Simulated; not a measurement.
# P on Mo(100): change of the work function, part 2 of 4

How does P on the hollow site change the work function of Mo(100) as the layer fills?

Plane-wave DFT, PBE, built-in PAW.

So far, work function, upper face (eV): step 2 (the clean slab) 3.83.

## Step 3: Adsorbate added, k-mesh 4×4×1, coverage 0.111 ML

System of this step: Mo36P (P/Mo(100)). The cell holds 37 atoms: 36 Mo and 1 P. Cell: a = 9.450 Å, b = 9.450 Å, c = 24.104 Å, α = 90.0°, β = 90.0°, γ = 90.0°. Vacuum lies along c.

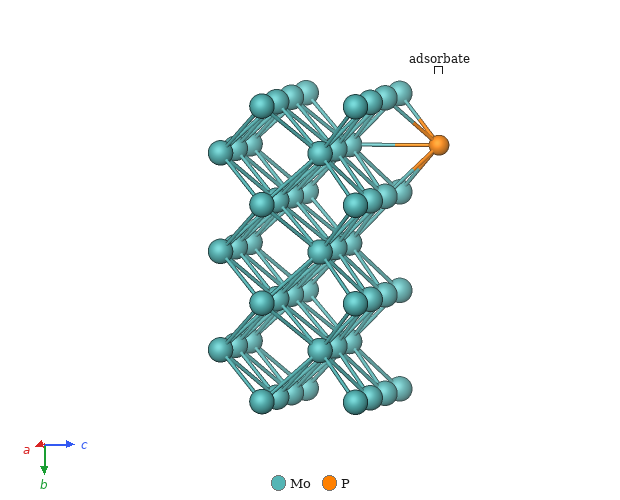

The cell of this step (molybdenum teal, phosphorus orange). Some periodic images of atoms are drawn too.

The clean slab as it ended is repeated in the plane and the adsorbate is set on one face; the cell's size fixes the coverage, and the k-mesh shrinks with it to keep the sampling density about even. Adsorbate and upper layers relax, since the dipole depends on the height.

Contents of input.yaml:

```yaml
crystal:
  lattice:
    - [9.45, 0.0, 0.0]
    - [0.0, 9.45, 0.0]
    - [0.0, 0.0, 24.1040628006]
  atoms:
    - { symbol: Mo, position: [0.1666666667, 0.1666666667, 0.3733810385] }
    - { symbol: Mo, position: [0.0, 0.0, 0.4387227202] }
    - { symbol: Mo, position: [0.1666666667, 0.1666666667, 0.5068428479] }
    - { symbol: Mo, position: [0.0, 0.0, 0.5641719568] }
    - { symbol: Mo, position: [0.1666666667, 0.5, 0.3733810385] }
    - { symbol: Mo, position: [0.0, 0.3333333333, 0.4387227202] }
    - { symbol: Mo, position: [0.1666666667, 0.5, 0.5068428479] }
    - { symbol: Mo, position: [0.0, 0.3333333333, 0.5641719568] }
    - { symbol: Mo, position: [0.1666666667, 0.8333333333, 0.3733810385] }
    - { symbol: Mo, position: [0.0, 0.6666666667, 0.4387227202] }
    - { symbol: Mo, position: [0.1666666667, 0.8333333333, 0.5068428479] }
    - { symbol: Mo, position: [0.0, 0.6666666667, 0.5641719568] }
    - { symbol: Mo, position: [0.5, 0.1666666667, 0.3733810385] }
    - { symbol: Mo, position: [0.3333333333, 0.0, 0.4387227202] }
    - { symbol: Mo, position: [0.5, 0.1666666667, 0.5068428479] }
    - { symbol: Mo, position: [0.3333333333, 0.0, 0.5641719568] }
    - { symbol: Mo, position: [0.5, 0.5, 0.3733810385] }
    - { symbol: Mo, position: [0.3333333333, 0.3333333333, 0.4387227202] }
    - { symbol: Mo, position: [0.5, 0.5, 0.5068428479] }
    - { symbol: Mo, position: [0.3333333333, 0.3333333333, 0.5641719568] }
    - { symbol: Mo, position: [0.5, 0.8333333333, 0.3733810385] }
    - { symbol: Mo, position: [0.3333333333, 0.6666666667, 0.4387227202] }
    - { symbol: Mo, position: [0.5, 0.8333333333, 0.5068428479] }
    - { symbol: Mo, position: [0.3333333333, 0.6666666667, 0.5641719568] }
    - { symbol: Mo, position: [0.8333333333, 0.1666666667, 0.3733810385] }
    - { symbol: Mo, position: [0.6666666667, 0.0, 0.4387227202] }
    - { symbol: Mo, position: [0.8333333333, 0.1666666667, 0.5068428479] }
    - { symbol: Mo, position: [0.6666666667, 0.0, 0.5641719568] }
    - { symbol: Mo, position: [0.8333333333, 0.5, 0.3733810385] }
    - { symbol: Mo, position: [0.6666666667, 0.3333333333, 0.4387227202] }
    - { symbol: Mo, position: [0.8333333333, 0.5, 0.5068428479] }
    - { symbol: Mo, position: [0.6666666667, 0.3333333333, 0.5641719568] }
    - { symbol: Mo, position: [0.8333333333, 0.8333333333, 0.3733810385] }
    - { symbol: Mo, position: [0.6666666667, 0.6666666667, 0.4387227202] }
    - { symbol: Mo, position: [0.8333333333, 0.8333333333, 0.5068428479] }
    - { symbol: Mo, position: [0.6666666667, 0.6666666667, 0.5641719568] }
    - { symbol: P, position: [0.1666666667, 0.1666666667, 0.6266189615] }
kpoints:
  mp_grid: { grid: [4, 4, 1] }
hamiltonian:
  xc: pbe
scf:
  occupations: { method: fermi_dirac, width: 0.1 }
  convergence: { dr2_threshold: 1.0e-08 }
efield:
  axis: 3
  dipole_correction: true
  ramp_position: 0.97
  ramp_width: 0.06
relax:
  f_tol: 0.02
  max_steps: 60
  constraints:
    - { sites: [0, 1, 4, 5, 8, 9, 12, 13, 16, 17, 20, 21, 24, 25, 28, 29, 32, 33] }
output:
  write_potential: true
  write_density: true
  volumetric_format: npy
```

Command:

```console
dft run input.yaml --threads 4 --pin off --max-ram 16384MiB --backend cpu --events-out ev --progress --plain --runs-dir out
```

Numbers of over 12 decimals in the logs are rounded to 6 here.

The log of the run:

```text
[...]
Crystal: 37 atoms, lattice volume = 2152.553 Å³
Basis set: ecut = 420 eV, 42033 PW (Γ), exchange–correlation on 128×128×324 points (8 copies of the dense FFT grid, shifted against one another)
Bands: 306, of which v1, the nominal top of the filled ones, is band 255 counted from 1 (254 counted from 0)
Symmetry: 8 space group operations
[...]
k-points: 6 of 16
[...]
SCF iter   1: F=—  HF=-179138.694903 eV  |F-HF|=—  |Δ(HF+E_count)|=         —  Δρ=6.92e-3  dr2=2.03e0  ethr=1.77e-3  p=-0.089 e·Å  D=-7.52e-3 V/Å  ΔV_dip=0.18 eV  dr2_dipole=1.66e-2  V_vac-E_F(+/−)=4.35/4.17 eV  ⟨swp⟩=10.2  Hψ=9102  notcnv=0
[...]
SCF iter  11: F=-179138.461671 eV  HF=-179138.461671 eV  |F-HF|=9.02e-9  |Δ(HF+E_count)|=   3.44e-8  Δρ=2.97e-7  dr2=2.83e-9  ethr=1.96e-12  p=-0.135 e·Å  D=-1.14e-2 V/Å  ΔV_dip=0.27 eV  dr2_dipole=7.85e-12  V_vac-E_F(+/−)=4.14/3.86 eV  ⟨swp⟩=10.3  Hψ=12175  notcnv=0
SCF 1 converged in 11 iterations: F = -179138.461671 eV  dr2 = 2.83e-9
[...]
relax step   1: F+E_penalty+E_count = -179138.46167057 eV  Δ(F+E_penalty+E_count) = +0.000e0 eV  max|allowed force component| = 2.533e0 eV/Å  Δτ_max = 0.0000 Å  (11 SCF iters, accepted)
[...]
SCF iter  10: F=-179139.036783 eV  HF=-179139.036783 eV  |F-HF|=9.60e-9  |Δ(HF+E_count)|=   4.13e-8  Δρ=3.07e-7  dr2=4.36e-9  ethr=1.96e-12  p=-0.089 e·Å  D=-7.45e-3 V/Å  ΔV_dip=0.18 eV  dr2_dipole=6.55e-11  V_vac-E_F(+/−)=4.04/3.86 eV  ⟨swp⟩=10.5  Hψ=12491  notcnv=0
SCF 2 converged in 10 iterations: F = -179139.036783 eV  dr2 = 4.36e-9
relax step   2: F+E_penalty+E_count = -179139.03678296 eV  Δ(F+E_penalty+E_count) = -5.751e-1 eV  max|allowed force component| = 9.305e-1 eV/Å  Δτ_max = 0.1990 Å  (10 SCF iters, accepted)
SCF iter   1: F=—  HF=-179139.113256 eV  |F-HF|=—  |Δ(HF+E_count)|=         —  Δρ=2.72e-3  dr2=4.34e-1  ethr=4.72e-4  p=-0.089 e·Å  D=-7.45e-3 V/Å  ΔV_dip=0.18 eV  dr2_dipole=6.81e-2  V_vac-E_F(+/−)=4.04/3.86 eV  ⟨swp⟩=4.8  Hψ=4290  notcnv=0
[...]
SCF iter  10: F=-179139.082163 eV  HF=-179139.082163 eV  |F-HF|=9.95e-9  |Δ(HF+E_count)|=   3.33e-8  Δρ=2.31e-7  dr2=2.25e-9  ethr=1.96e-12  p=-0.067 e·Å  D=-5.61e-3 V/Å  ΔV_dip=0.14 eV  dr2_dipole=1.57e-10  V_vac-E_F(+/−)=4.00/3.87 eV  ⟨swp⟩=10.2  Hψ=12205  notcnv=0
SCF 3 converged in 10 iterations: F = -179139.082163 eV  dr2 = 2.25e-9
relax step   3: F+E_penalty+E_count = -179139.08216325 eV  Δ(F+E_penalty+E_count) = -4.538e-2 eV  max|allowed force component| = 2.873e-1 eV/Å  Δτ_max = 0.1691 Å  (10 SCF iters, accepted)
[...]
relax step   4: F+E_penalty+E_count = -179139.10330229 eV  Δ(F+E_penalty+E_count) = -2.114e-2 eV  max|allowed force component| = 7.563e-2 eV/Å  Δτ_max = 0.0381 Å  (9 SCF iters, accepted)
[...]
relax step   5: F+E_penalty+E_count = -179139.10445750 eV  Δ(F+E_penalty+E_count) = -1.155e-3 eV  max|allowed force component| = 3.784e-2 eV/Å  Δτ_max = 0.0045 Å  (7 SCF iters, accepted)
SCF iter   1: F=—  HF=-179139.102110 eV  |F-HF|=—  |Δ(HF+E_count)|=         —  Δρ=2.60e-4  dr2=3.72e-3  ethr=1.13e-5  p=-0.069 e·Å  D=-5.83e-3 V/Å  ΔV_dip=0.14 eV  dr2_dipole=3.81e-4  V_vac-E_F(+/−)=4.00/3.86 eV  ⟨swp⟩=2.0  Hψ=2833  notcnv=0
[...]
SCF iter   7: F=-179139.105108 eV  HF=-179139.105108 eV  |F-HF|=1.38e-8  |Δ(HF+E_count)|=   4.96e-8  Δρ=3.58e-7  dr2=3.84e-9  ethr=1.96e-12  p=-0.068 e·Å  D=-5.74e-3 V/Å  ΔV_dip=0.14 eV  dr2_dipole=2.73e-10  V_vac-E_F(+/−)=4.00/3.86 eV  ⟨swp⟩=10.5  Hψ=12763  notcnv=0
SCF 6 converged in 7 iterations: F = -179139.105108 eV  dr2 = 3.84e-9
relax step   6: F+E_penalty+E_count = -179139.10510775 eV  Δ(F+E_penalty+E_count) = -6.503e-4 eV  max|allowed force component| = 1.554e-2 eV/Å  Δτ_max = 0.0077 Å  (7 SCF iters, accepted)
NSCF: frozen V_eff on 6 k-points
[...]
SCF converged after 7 iterations
Free energy (F): -179139.105108 eV
[...]
Internal energy: -179137.710718 eV  (E = F + TS)
E sigma→0 (E₀):  -179138.407913 eV
Entropy (-TS):   -1.394390 eV (-37.686 meV/atom)
Fermi energy:    2.727470 eV
Dipole field:    D = -0.005746 V/Å  (p = -0.068352 e·Å, saw-weighted, corrected)
Work function:   Φ+ = 4.0033 eV   Φ− = 3.8648 eV
[...]
--- Forces (eV/Å), atoms counted from 1 ---
  atom   1  Mo    -0.00000000     0.00000000     1.74351117
  atom   2  Mo    -0.09577022    -0.09577022    -1.55041435
  atom   3  Mo    -0.00000000     0.00000000     0.00723595
  atom   4  Mo     0.00207811     0.00207811    -0.00415757
  atom   5  Mo     0.00000000     0.01705536     1.69487176
  atom   6  Mo    -0.09577022     0.09577022    -1.55041435
  atom   7  Mo     0.00000000    -0.00532330     0.00741347
  atom   8  Mo     0.00207811    -0.00207811    -0.00415757
  atom   9  Mo     0.00000000    -0.01705536     1.69487176
  atom  10  Mo     0.02899381     0.00000000    -1.75943977
  atom  11  Mo     0.00000000     0.00532330     0.00741347
  atom  12  Mo    -0.01554365     0.00000000    -0.00098968
  atom  13  Mo     0.01705536     0.00000000     1.69487176
  atom  14  Mo     0.09577022    -0.09577022    -1.55041435
  atom  15  Mo    -0.00532330     0.00000000     0.00741347
  atom  16  Mo    -0.00207811     0.00207811    -0.00415757
  atom  17  Mo    -0.00770093    -0.00770093     1.63571605
  atom  18  Mo     0.09577022     0.09577022    -1.55041435
  atom  19  Mo     0.00209255     0.00209255    -0.00077860
  atom  20  Mo    -0.00207811    -0.00207811    -0.00415757
  atom  21  Mo    -0.00770093     0.00770093     1.63571605
  atom  22  Mo    -0.02899381     0.00000000    -1.75943977
  atom  23  Mo     0.00209255    -0.00209255    -0.00077860
  atom  24  Mo     0.01554365     0.00000000    -0.00098968
  atom  25  Mo    -0.01705536     0.00000000     1.69487176
  atom  26  Mo     0.00000000     0.02899381    -1.75943977
  atom  27  Mo     0.00532330     0.00000000     0.00741347
  atom  28  Mo     0.00000000    -0.01554365    -0.00098968
  atom  29  Mo     0.00770093    -0.00770093     1.63571605
  atom  30  Mo     0.00000000    -0.02899381    -1.75943977
  atom  31  Mo    -0.00209255     0.00209255    -0.00077860
  atom  32  Mo     0.00000000     0.01554365    -0.00098968
  atom  33  Mo     0.00770093     0.00770093     1.63571605
  atom  34  Mo    -0.00000000     0.00000000    -1.84889620
  atom  35  Mo    -0.00209255    -0.00209255    -0.00077860
  atom  36  Mo    -0.00000000     0.00000000     0.00280221
  atom  37  P      0.00000000     0.00000000     0.00650976
  max |Σ_I F_I| component: 4.81e-5 eV/Å
--- Band table (eV; the first three rows and the last of 6) ---
  k-point 0: bands = [... 251 lower, 2.5472, 2.6153, 2.6692, 2.6722, 2.6722, 2.8239, 2.9274, 3.0718, ... 47 higher]
  k-point 1: bands = [... 251 lower, 2.5233, 2.6903, 2.7454, 2.7642, 2.7798, 2.8006, 2.8706, 2.9519, ... 47 higher]
  k-point 2: bands = [... 251 lower, 2.5775, 2.5894, 2.6266, 2.6778, 2.6815, 2.7207, 2.9436, 2.9547, ... 47 higher]
  k-point 5: bands = [... 251 lower, 2.5020, 2.6596, 2.6596, 2.6970, 2.6970, 2.7240, 2.8571, 2.8820, ... 47 higher]
--- Relaxed structure (6 steps of the walk, 6 accepted, 0 SCFs on fresh bases) ---
  F+E_penalty+E_count = -179139.10510775 eV   max|allowed force component| = 1.554e-2 eV/Å
  atoms:
    - { symbol: Mo, position: [0.166667, 0.166667, 0.3733810385] }
    - { symbol: Mo, position: [1.6666659794015235e-11, 1.6666659794015235e-11, 0.4387227202] }
    - { symbol: Mo, position: [0.166667, 0.166667, 0.504507] }
    - { symbol: Mo, position: [0.0019933, 0.0019933, 0.566194] }
    - { symbol: Mo, position: [0.166667, 0.500000, 0.3733810385] }
    - { symbol: Mo, position: [1.6666659794015235e-11, 0.333333, 0.4387227202] }
    - { symbol: Mo, position: [0.166667, 0.500742, 0.506691] }
    - { symbol: Mo, position: [0.0019933, 0.331340, 0.566194] }
    - { symbol: Mo, position: [0.166667, 0.833333, 0.3733810385] }
    - { symbol: Mo, position: [1.6666659794015235e-11, 0.666667, 0.4387227202] }
    - { symbol: Mo, position: [0.166667, 0.832591, 0.506691] }
    - { symbol: Mo, position: [-0.00287473, 0.666667, 0.563823] }
    - { symbol: Mo, position: [0.500000, 0.166667, 0.3733810385] }
    - { symbol: Mo, position: [0.333333, 1.6666659794015235e-11, 0.4387227202] }
    - { symbol: Mo, position: [0.500742, 0.166667, 0.506691] }
    - { symbol: Mo, position: [0.331340, 0.0019933, 0.566194] }
    - { symbol: Mo, position: [0.500000, 0.500000, 0.3733810385] }
    - { symbol: Mo, position: [0.333333, 0.333333, 0.4387227202] }
    - { symbol: Mo, position: [0.500815, 0.500815, 0.506306] }
    - { symbol: Mo, position: [0.331340, 0.331340, 0.566194] }
    - { symbol: Mo, position: [0.500000, 0.833333, 0.3733810385] }
    - { symbol: Mo, position: [0.333333, 0.666667, 0.4387227202] }
    - { symbol: Mo, position: [0.500815, 0.832519, 0.506306] }
    - { symbol: Mo, position: [0.336208, 0.666667, 0.563823] }
    - { symbol: Mo, position: [0.833333, 0.166667, 0.3733810385] }
    - { symbol: Mo, position: [0.666667, 1.6666659794015235e-11, 0.4387227202] }
    - { symbol: Mo, position: [0.832591, 0.166667, 0.506691] }
    - { symbol: Mo, position: [0.666667, -0.00287473, 0.563823] }
    - { symbol: Mo, position: [0.833333, 0.500000, 0.3733810385] }
    - { symbol: Mo, position: [0.666667, 0.333333, 0.4387227202] }
    - { symbol: Mo, position: [0.832519, 0.500815, 0.506306] }
    - { symbol: Mo, position: [0.666667, 0.336208, 0.563823] }
    - { symbol: Mo, position: [0.833333, 0.833333, 0.3733810385] }
    - { symbol: Mo, position: [0.666667, 0.666667, 0.4387227202] }
    - { symbol: Mo, position: [0.832519, 0.832519, 0.506306] }
    - { symbol: Mo, position: [0.666667, 0.666667, 0.563407] }
    - { symbol: P, position: [0.166667, 0.166667, 0.612533] }
```

The job ended after 24 min (4 threads of Arm Neoverse N1, shared host; peak memory 11 GiB).

Relaxation path:

```csv
step,energy less that of the first step (eV),largest force component (eV/Å)
1,0.0000,2.5332
2,-0.5751,0.9305
3,-0.6205,0.2873
4,-0.6416,0.0756
5,-0.6428,0.0378
6,-0.6434,0.0155
```

The run keeps the 8 symmetry operations that it works with, so distortions that break them were not tested.

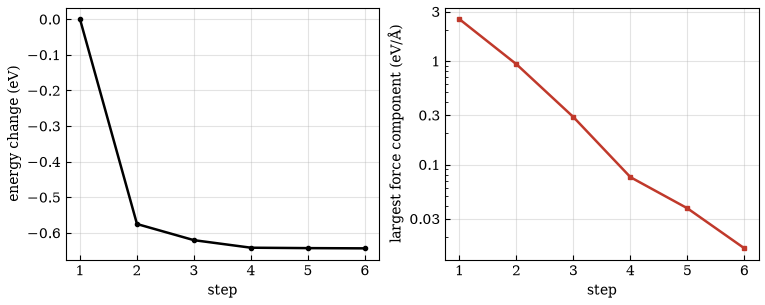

Energy and largest force along the relaxation.

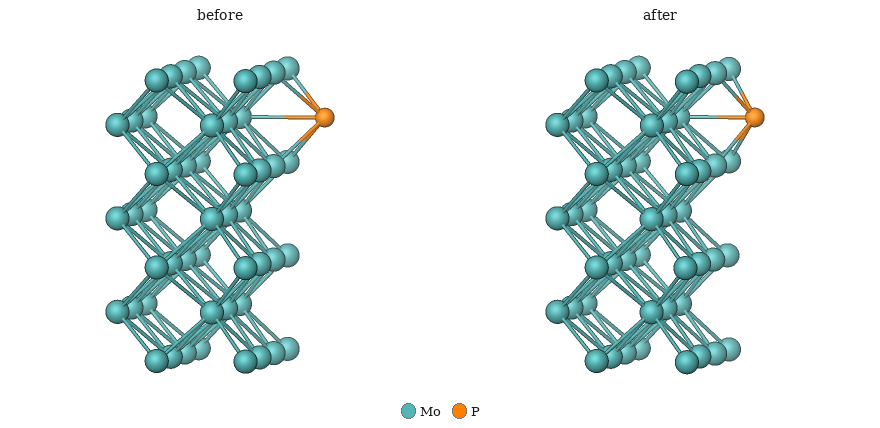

Before and after, at one scale.

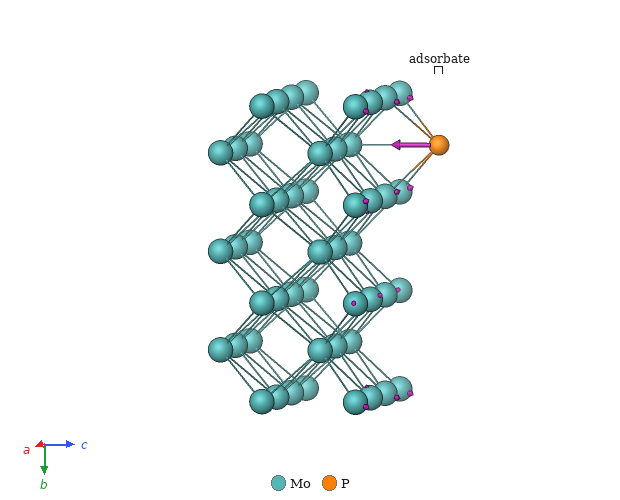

Displacements in the relaxation, exaggerated; the longest in the cell stands for 0.34 Å. Some periodic images of atoms are drawn too.

The atoms that moved most (Å):

```csv
atom,dx,dy,dz,length
P37,0.000,0.000,-0.340,0.340
Mo3,0.000,0.000,-0.056,0.056
Mo20,-0.019,-0.019,0.049,0.056
Mo8,0.019,-0.019,0.049,0.056
Mo16,-0.019,0.019,0.049,0.056
Mo4,0.019,0.019,0.049,0.056
Mo28,0.000,-0.027,-0.008,0.028
Mo12,-0.027,0.000,-0.008,0.028
```

The relaxed structure:

```
Mo P
1.0
     9.45000    0.00000    0.00000
     0.00000    9.45000    0.00000
     0.00000    0.00000   24.10406
Mo P
36 1
Direct
  0.16667 0.16667 0.37338
  0.00000 0.00000 0.43872
  0.16667 0.16667 0.50451
  0.00199 0.00199 0.56619
  0.16667 0.50000 0.37338
  0.00000 0.33333 0.43872
  0.16667 0.50074 0.50669
  0.00199 0.33134 0.56619
  0.16667 0.83333 0.37338
  0.00000 0.66667 0.43872
  0.16667 0.83259 0.50669
  0.99713 0.66667 0.56382
  0.50000 0.16667 0.37338
  0.33333 0.00000 0.43872
  0.50074 0.16667 0.50669
  0.33134 0.00199 0.56619
  0.50000 0.50000 0.37338
  0.33333 0.33333 0.43872
  0.50081 0.50081 0.50631
  0.33134 0.33134 0.56619
  0.50000 0.83333 0.37338
  0.33333 0.66667 0.43872
  0.50081 0.83252 0.50631
  0.33621 0.66667 0.56382
  0.83333 0.16667 0.37338
  0.66667 0.00000 0.43872
  0.83259 0.16667 0.50669
  0.66667 0.99713 0.56382
  0.83333 0.50000 0.37338
  0.66667 0.33333 0.43872
  0.83252 0.50081 0.50631
  0.66667 0.33621 0.56382
  0.83333 0.83333 0.37338
  0.66667 0.66667 0.43872
  0.83252 0.83252 0.50631
  0.66667 0.66667 0.56341
  0.16667 0.16667 0.61253
```

Numbers from this step:

```yaml
energy_at_zero_smearing: -179138.4079 eV
work_function_upper_face: 4.003 eV
work_function_lower_face: 3.865 eV
dipole_along_the_normal: -0.06835 e·Å
step_between_the_vacuum_levels: 0.1385 eV
```

Running mean over 1.575 Å of the planar mean; the ramp of the sawtooth is left out. Table of electron's electrostatic potential energy less the Fermi level by z:

```
z (Å)  electron's electrostatic potential energy less the Fermi level (eV)
    3                                                                 3.86
    4                                                                 3.86
    5                                                                 3.86
    6                                                                 3.78
    7                                                                 3.15
    8                                                                -2.54
    9                                                                -11.4
   10                                                                -12.3
   11                                                                -12.2
   12                                                                -12.7
   13                                                                -14.2
   14                                                                -9.94
   15                                                               0.0761
   16                                                                 3.46
   17                                                                 3.96
   18                                                                 4.00
   19                                                                 4.00
   20                                                                 4.00
   21                                                                 4.00
```

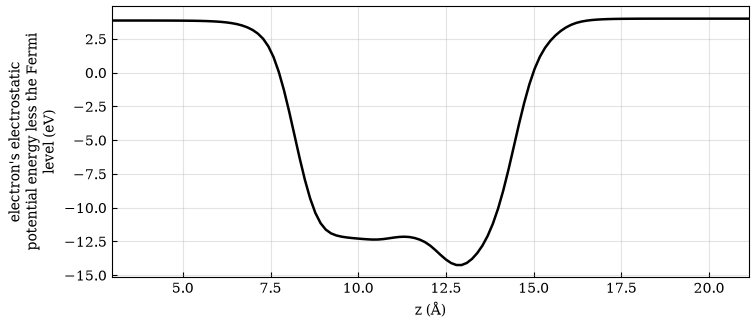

Electron's electrostatic potential energy less the Fermi level against z.

The relaxation took 6 steps and lowered the energy by 0.64 eV; the largest force on the free atoms ends at 0.016 eV/Å.

The covered face has 4.00 eV, +0.17 eV against the clean one; the bare back face has moved by +0.00 eV, a measure of how thin the slab is.

[end of part 2 of 4]

[Logs are printed without paths, hosts, clocks, repeated set-up lines and the standing remarks that a program may print on its own settings, such as how far it seeks lower states.]

[Hosts, paths, dates, database ids (printed as entryN), source tags and the programs' standing remarks are cut or masked in the printed files.]

[Maps of the electrostatic potential energy from the program leave out the sawtooth potential of an applied field or a dipole correction, so their vacuum need not be flat; planar profiles and work functions include it.]
